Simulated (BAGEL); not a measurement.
# C2H4O2Si (SMILES C1=CO[SiH2]O1): B3LYP/6-31G(d) (density fitting with qzvpp-jkfit, spherical functions)

What is the energy change on altering one bond length of C2H4O2Si at B3LYP/6-31G* (density fitting with qzvpp-jkfit, spherical functions)? 

The results are computed with BAGEL 1.2.2.

16 further runs of the same task are left out: 16 set aside as unsound or not needed.

### Step 1. The molecule

C2H4O2Si has 9 atoms, charge 0, and is taken as a singlet. SMILES: `C1=CO[SiH2]O1`. The coordinates come from a GFN2-xTB relaxation.

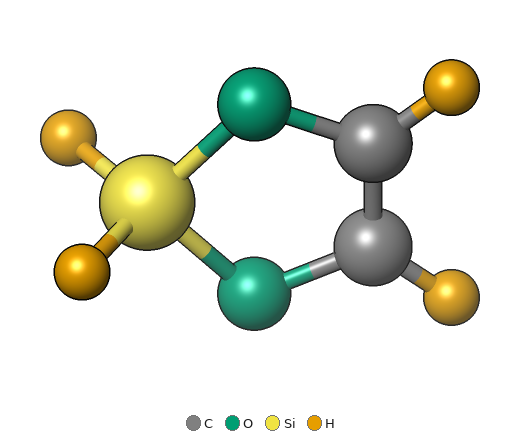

Viewed from a chosen angle; carbon grey, oxygen teal, silicon yellow, hydrogen amber.

### Step 2. The energy at B3LYP/6-31G(d) (density fitting with qzvpp-jkfit, spherical functions)

The input, input.json:

```json
{ "bagel" : [

{
  "title" : "molecule",
  "basis" : "6-31gs.json",
  "df_basis" : "qzvpp-jkfit",
  "angstrom" : "true",
  "geometry" : [
    { "atom" : "C", "xyz" : [       0.373560,       1.089810,      -0.479510 ] },
    { "atom" : "C", "xyz" : [       1.102730,       0.422090,       0.402540 ] },
    { "atom" : "O", "xyz" : [       0.530910,      -0.750840,       0.814740 ] },
    { "atom" : "Si", "xyz" : [      -0.924820,      -0.947080,       0.048140 ] },
    { "atom" : "O", "xyz" : [      -0.804560,       0.471240,      -0.800470 ] },
    { "atom" : "H", "xyz" : [       0.575200,       2.024760,      -0.963670 ] },
    { "atom" : "H", "xyz" : [       2.055620,       0.669670,       0.826730 ] },
    { "atom" : "H", "xyz" : [      -0.886430,      -2.090700,      -0.848530 ] },
    { "atom" : "H", "xyz" : [      -2.022210,      -0.888960,       1.000040 ] }
  ]
},

{
  "title" : "ks",
  "xc_func" : "b3lyp"
},

{
  "title" : "print",
  "file" : "orbitals.molden",
  "orbitals" : "true"
}

]}
```

The basis set 6-31G* is read from a file made from the Basis Set Exchange's data (not shown).

Started as:

```console
$ BAGEL_NUM_THREADS=1 BAGEL input.json > input.out
```

Log:

```text
* using 1 threads per process

  ===============================================================
  ===============================================================

  *** Geometry ***

  { "atom" : "C", "xyz" : [      0.705926,      2.059442,     -0.906143 ] },
  { "atom" : "C", "xyz" : [      2.083858,      0.797635,      0.760690 ] },
  { "atom" : "O", "xyz" : [      1.003274,     -1.418882,      1.539635 ] },
  { "atom" : "Si", "xyz" : [     -1.747657,     -1.789722,      0.090971 ] },
  { "atom" : "O", "xyz" : [     -1.520398,      0.890515,     -1.512669 ] },
  { "atom" : "H", "xyz" : [      1.086970,      3.826242,     -1.821072 ] },
  { "atom" : "H", "xyz" : [      3.884559,      1.265493,      1.562293 ] },
  { "atom" : "H", "xyz" : [     -1.675110,     -3.950850,     -1.603489 ] },
  { "atom" : "H", "xyz" : [     -3.821423,     -1.679891,      1.889802 ] },

  Number of auxiliary basis functions:      504

  Since a DF basis is specified, we compute 2- and 3-index integrals:
    o Being stored without compression. Storage requirement is 0.027 GB

  Number of basis functions:       82
  Number of electrons      :       46

    * METHOD: MOLECULE                             0.27

  *** Kohn-Sham DFT ***

    * Removing 18032 points whose weight is below 1.00e-10
    * Grid points: 116122

  === Nuclear Repulsion ===
   236.5934516921

       - DIIS with orbital gradients will be used.

  === KS iteration (b3lyp / 6-31gs.json) ===
      0       -485.56070297          0.14681870           0.38
      1       -473.40232174          0.16563846           0.36
      2       -479.99403376          0.17656803           0.36
      3       -513.00861412          0.09409279           0.36
      4       -506.46522112          0.11261255           0.36
      5       -518.08870329          0.03199652           0.37
      6       -518.44578030          0.01695741           0.37
      7       -518.55377334          0.00740071           0.37
      8       -518.57376224          0.00148102           0.37
      9       -518.57424185          0.00106317           0.38
     10       -518.57471294          0.00039168           0.37
     11       -518.57478368          0.00003431           0.38
     12       -518.57478421          0.00001400           0.37
     13       -518.57478428          0.00000745           0.37
     14       -518.57478430          0.00000156           0.37
     15       -518.57478430          0.00000078           0.36
     16       -518.57478430          0.00000039           0.36
     17       -518.57478430          0.00000009           0.37
     18       -518.57478430          0.00000004           0.37
     19       -518.57478430          0.00000002           0.37
     20       -518.57478430          0.00000001           0.45
     21       -518.57478430          0.00000000           0.40
    * SCF iteration converged.

    * Permanent dipole moment:
           (    0.017672,     0.018465,    -0.001194) a.u.

    * METHOD: KS                                   8.89

    * METHOD: PRINT                                0.02

  ===============================================================
```

It took 9.3 s on 1 thread of Arm Neoverse V1, shared host; peak memory 0.46 GiB.

### Step 3. The distorted shape at the same level

The input, calc.json:

```json
{ "bagel": [

{
  "title": "molecule",
  "basis": "6-31gs.json",
  "df_basis": "qzvpp-jkfit",
  "angstrom": true,
  "geometry": [
    { "atom": "C", "xyz": [      -0.769864,       0.792725,      -0.988518 ] },
    { "atom": "C", "xyz": [      -0.040694,       0.125005,      -0.106468 ] },
    { "atom": "O", "xyz": [      -0.612514,      -1.047925,       0.305732 ] },
    { "atom": "Si", "xyz": [      -2.068244,      -1.244165,      -0.460868 ] },
    { "atom": "O", "xyz": [      -1.947984,       0.174155,      -1.309478 ] },
    { "atom": "H", "xyz": [      -0.568224,       1.727675,      -1.472678 ] },
    { "atom": "H", "xyz": [       2.055620,       0.669670,       0.826730 ] },
    { "atom": "H", "xyz": [      -2.029854,      -2.387785,      -1.357538 ] },
    { "atom": "H", "xyz": [      -3.165634,      -1.186045,       0.491032 ] }
  ]
},

{
  "title": "ks",
  "xc_func": "b3lyp"
},

{
  "title": "print",
  "file": "orbitals.molden",
  "orbitals": true
}

]}
```

The basis set 6-31G* is read from a file made from the Basis Set Exchange's data (not shown).

Started as:

```console
$ BAGEL_NUM_THREADS=1 BAGEL calc.json > calc.out
```

Log:

```text
* using 1 threads per process

  ===============================================================
  ===============================================================

  *** Geometry ***

  { "atom" : "C", "xyz" : [     -1.454832,      1.498033,     -1.868028 ] },
  { "atom" : "C", "xyz" : [     -0.076901,      0.236225,     -0.201195 ] },
  { "atom" : "O", "xyz" : [     -1.157484,     -1.980291,      0.577750 ] },
  { "atom" : "Si", "xyz" : [     -3.908415,     -2.351131,     -0.870914 ] },
  { "atom" : "O", "xyz" : [     -3.681156,      0.329105,     -2.474555 ] },
  { "atom" : "H", "xyz" : [     -1.073788,      3.264833,     -2.782958 ] },
  { "atom" : "H", "xyz" : [      3.884559,      1.265493,      1.562293 ] },
  { "atom" : "H", "xyz" : [     -3.835868,     -4.512260,     -2.565375 ] },
  { "atom" : "H", "xyz" : [     -5.982181,     -2.241300,      0.927916 ] },

  Number of auxiliary basis functions:      504

  Since a DF basis is specified, we compute 2- and 3-index integrals:
    o Being stored without compression. Storage requirement is 0.027 GB

  Number of basis functions:       82
  Number of electrons      :       46

    * METHOD: MOLECULE                             0.28

  *** Kohn-Sham DFT ***

    * Removing 16989 points whose weight is below 1.00e-10
    * Grid points: 117165

  === Nuclear Repulsion ===
   232.7235321609

       - DIIS with orbital gradients will be used.

  === KS iteration (b3lyp / 6-31gs.json) ===
      0       -485.85822954          0.14587495           0.38
      1       -473.34696890          0.15671880           0.36
      2       -482.82189559          0.17654576           0.37
      3       -514.42392625          0.08484180           0.37
      4       -515.68072155          0.06735995           0.36
      5       -517.35362537          0.04490376           0.37
      6       -517.70857962          0.03711951           0.37
      7       -518.01815038          0.02445493           0.36
      8       -518.34265313          0.00942917           0.36
      9       -518.38209640          0.00302930           0.36
     10       -518.38461907          0.00157102           0.36
     11       -518.38487511          0.00144406           0.37
     12       -518.38585155          0.00035235           0.37
     13       -518.38589926          0.00021804           0.37
     14       -518.38593478          0.00003097           0.37
     15       -518.38593544          0.00000653           0.37
     16       -518.38593544          0.00000755           0.36
     17       -518.38593546          0.00000320           0.36
     18       -518.38593546          0.00000139           0.36
     19       -518.38593547          0.00000064           0.36
     20       -518.38593547          0.00000045           0.36
     21       -518.38593547          0.00000012           0.37
     22       -518.38593547          0.00000003           0.37
     23       -518.38593547          0.00000003           0.37
     24       -518.38593547          0.00000002           0.37
     25       -518.38593547          0.00000000           0.37
    * SCF iteration converged.

    * Permanent dipole moment:
           (    0.456280,     0.204683,     0.146940) a.u.

    * METHOD: KS                                  10.14

    * METHOD: PRINT                                0.02

  ===============================================================
```

It took 11 s on 1 thread of Arm Neoverse V1, shared host; peak memory 0.46 GiB.

### Step 4. Outcome

Level: B3LYP/6-31G* (density fitting with qzvpp-jkfit, spherical functions).

| quantity | value |
| --- | --- |
| first shape: total energy | -518.57478 Eh |
| first shape: dipole moment | 0.07 D |
| first shape: HOMO energy | -5.59 eV |
| first shape: LUMO energy | 0.20 eV |
| first shape: HOMO–LUMO gap | 5.79 eV |
| distorted shape: total energy | -518.38594 Eh |
| distorted shape: dipole moment | 1.32 D |
| distorted shape: HOMO energy | -5.93 eV |
| distorted shape: LUMO energy | -3.71 eV |
| distorted shape: HOMO–LUMO gap | 2.21 eV |
| energy change with the C2–H7 bond stretched from 1.072 to 2.358 Å | 5.139 eV |

**Reading.** One bond (distorted shape) is far stretched, which a spin-restricted single reference describes badly; a broken-symmetry solution may lie lower. With the C2–H7 bond stretched from 1.072 to 2.358 Å the energy rises by 5.14 eV (119 kcal/mol). The first shape isn't relaxed at this level, so the change isn't measured from a minimum. A restricted reference can't describe the breaking bond well at this length.
